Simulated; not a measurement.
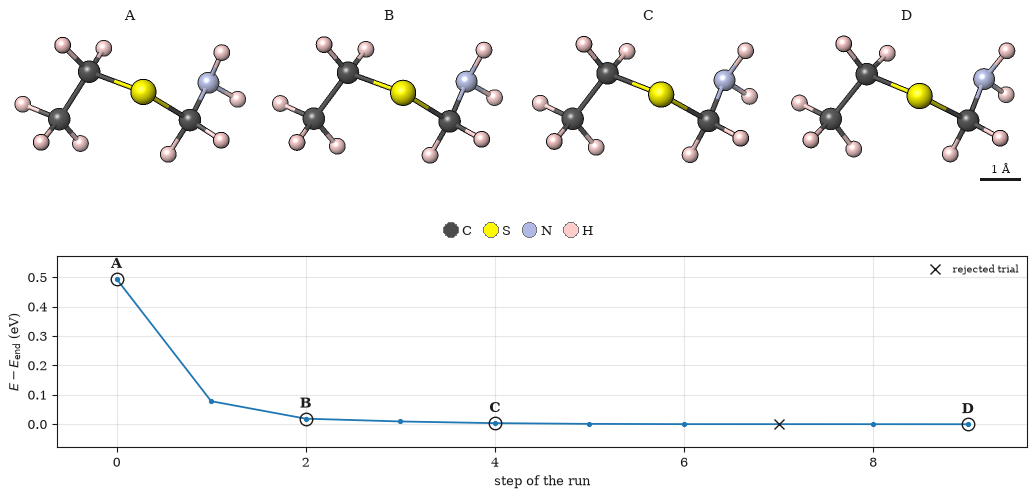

Frames of a relaxation of C₃H₉NS (coarse preliminary run), marked on the history of the run. Style: ball-and-stick. Shown face on.

The start comes from a force field.

These are results of an electronic-structure code, RKS PBE-D4/def2-SVP, not measurements.

Input
```yaml
crystal:
  periodic: [false, false, false]
  atoms:
    - {symbol: C, position_ang: [-1.593300, 0.958500, 0.313400]}
    - {symbol: C, position_ang: [-0.159000, 1.309000, 0.279300]}
    - {symbol: S, position_ang: [0.789400, 0.103000, 1.217700]}
    - {symbol: C, position_ang: [0.771200, -1.331600, 0.150100]}
    - {symbol: N, position_ang: [1.391300, -1.100600, -1.111600]}
    - {symbol: H, position_ang: [-2.024200, 0.953700, 1.324400]}
    - {symbol: H, position_ang: [-2.165400, 1.805400, -0.201500]}
    - {symbol: H, position_ang: [-1.836300, 0.087200, -0.225500]}
    - {symbol: H, position_ang: [0.014600, 2.308200, 0.783300]}
    - {symbol: H, position_ang: [0.217300, 1.378500, -0.723700]}
    - {symbol: H, position_ang: [1.158800, -2.184000, 0.690800]}
    - {symbol: H, position_ang: [-0.327800, -1.603500, -0.006300]}
    - {symbol: H, position_ang: [2.282700, -0.753100, -0.881200]}
    - {symbol: H, position_ang: [1.467900, -1.959700, -1.580400]}
basis:
  gaussian: {orbitals: def2-SVP}
hamiltonian: {xc: pbe, dispersion: d4}
relax: {f_tol: 0.03, max_steps: 200}
```

Launched with:
```bash
dft run in.yaml --threads 4 --pin off --events-out ev --progress --plain --max-ram 10444MiB
```

**What happens along the run?**

The largest move after the best rigid fit is that of H14, 0.32 Å. Largest moves by element: H 0.32 Å, S 0.14 Å, C 0.14 Å, N 0.12 Å. Some distances before and after: C1–H8 1.053 → 1.109 Å, C1–C2 1.477 → 1.525 Å, S3–C4 1.788 → 1.835 Å, N5–H13 0.984 → 1.027 Å. Bond angles that change, for instance: C4–N5–H13 104.1° → 110.7°, S3–C4–H11 109.3° → 102.9°, H6–C1–H7 102.8° → 108.2°. Among other motions, groups turn about C4–N5 by about 20°. The energy falls by 0.494 eV in 8 accepted moves (9 points after the start). The largest force component goes from 3 to 0.0056 eV/Å. The line search rejected the trial step at point 7 of the run, counted from 0. Cost: 15 s on 4 threads of Arm Neoverse V1, on a shared host. From step 0 to 2: H14 moves most (0.15 Å), energy −0.475 eV. From step 2 to 4: H14 moves most (0.11 Å), energy −0.015 eV. From step 4 to 9: H14 moves most (0.08 Å), energy −0.004 eV.
